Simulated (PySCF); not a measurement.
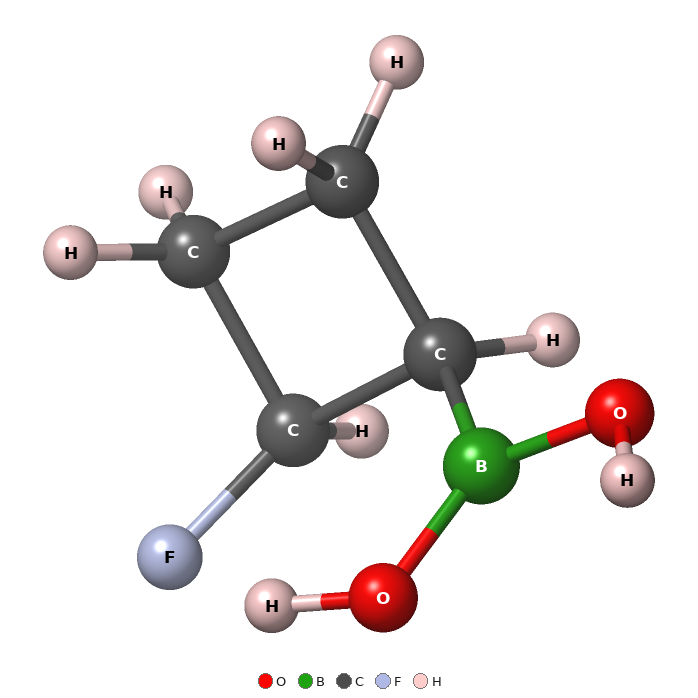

Geometry: a frame of a GFN2-xTB molecular-dynamics simulation, not a minimum. Level of theory: PBE0/pcSseg-1, gas phase (PySCF 2.14.0).

What does the calculation give?

The species is C4H8BFO2 (`OB(O)[C@@H]1CC[C@@H]1F`).
- dipole moment: 0.78 D
- HOMO energy (Kohn–Sham orbital): −7.92 eV
- LUMO energy (Kohn–Sham orbital): 0.95 eV
- HOMO–LUMO gap: 8.87 eV

Time and hardware: the PBE0/pcSseg-1 NMR shielding run behind this (16 atoms in its input) took 62 s (wall time) on one thread (processor not recorded).
